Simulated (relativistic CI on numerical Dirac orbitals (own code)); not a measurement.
**Relativistic CI calculation, with input and output: Pa⁴⁺**

- system: Pa⁴⁺.
- method: Dirac-Coulomb-Breit CI, KLI orbitals optimised for each configuration, model QED (radiative potential, 1s self-energy scaled to tabulated hydrogen-like ionisation energies), valence Slater integrals scaled by 0.8, multiplet model of photoemission in the sudden approximation in a parametric crystal field (relativistic CI on numerical Dirac orbitals, in-house)

**Input**
```
atom Pa  Z=91  charge=4  electrons=87
nucleus A=231  rms_radius_fm=5.6995
hamiltonian dirac-coulomb  breit=on  qed=on  c_scale=1
orbitals kli  potential=per-configuration
slater_scale 0.8
correlation none
mixing on
configurations
  [Rn] 5f
  [Xe] 4f13 5d10 5f 6s2 6p6
end
photoemission 4f T=80 lorentz=0.5 gauss=0.6
crystal_field C2v B20=-2790 B22=1300 B40=-3210 B42=-390 B44=-1560 B60=840 B62=10 B64=-850 B66=-830
```

Hardware: 1 CPU thread, shared host.

The program writes its results to a structured record and prints no log; tables and figures of this report are taken from that record.

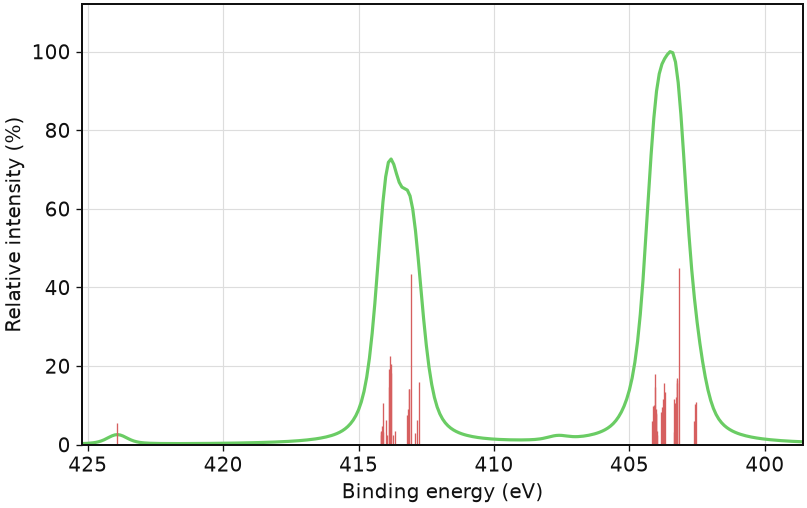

Figure 1. 4f photoemission of Pa V (Pa⁴⁺), [Rn] 5f, in a field of C2v symmetry with B20 = −2,790, B22 = 1,300, B40 = −3,210, B42 = −390, B44 = −1,560, B60 = 840, B62 = 10, B64 = −850, B66 = −830 cm⁻¹ (Wybourne parameters). Sticks are the strongest transitions, on a scale of their own. Multiplet model: relativistic Dirac–Coulomb–Breit theory, one configuration a step, Slater integrals scaled by 0.8, 80 K, Voigt broadening (Lorentzian 0.5 eV, Gaussian 0.6 eV full widths), computed with a radial Dirac CI code. The main maxima lie at 403.5 eV (100) and 413.8 eV (73), heights in % of the largest; the centroid is at 407.9 eV. The ground state has S = 0.50.

**Key numbers**

- outcome: converged

**Remarks**

To bear in mind: free-ion energies without screening by ligands, so binding energies differ from solids by tens of eV.
